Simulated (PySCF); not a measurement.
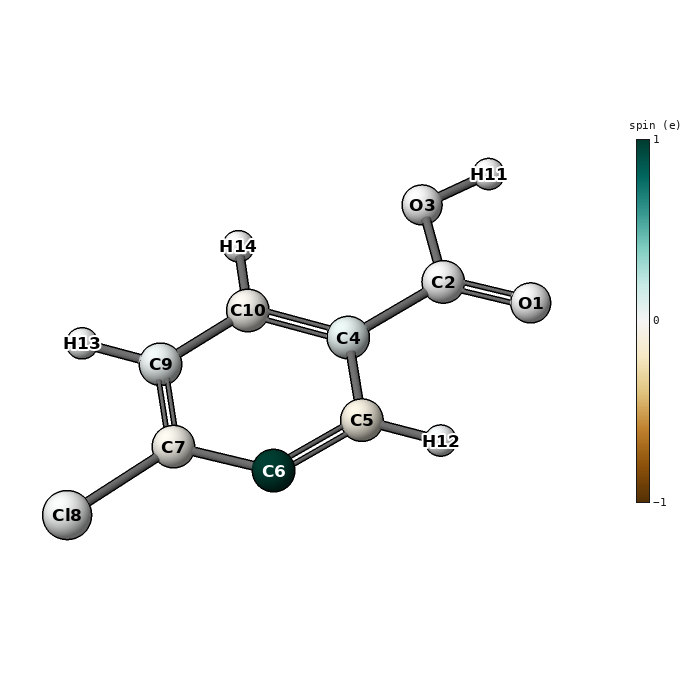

Atoms are coloured by their Mulliken spin populations. State: neutral, doublet. Computed geometry: PBE0-D3(BJ)/def2-SVP optimisation. No frequency run is at hand to confirm it as a minimum. Method: UKS B3LYP, IGLO-III on C Cl O, pcH-1 on H, non-relativistic (PySCF 2.14.0).

Give the Mulliken spin populations atom by atom.

```
atom  value (e)
  O1       0.00
  C2       0.00
  O3       0.00
  C4       0.06
  C5      −0.08
  C6       0.99
  C7      −0.04
 Cl8       0.01
  C9       0.04
 C10      −0.04
 H11       0.00
 H12       0.02
 H13       0.01
 H14       0.00
```

Mulliken values depend strongly on the basis set.

Time and hardware: the PySCF run behind this (14 atoms in its input) needed 2.1 min on one thread (processor not recorded).
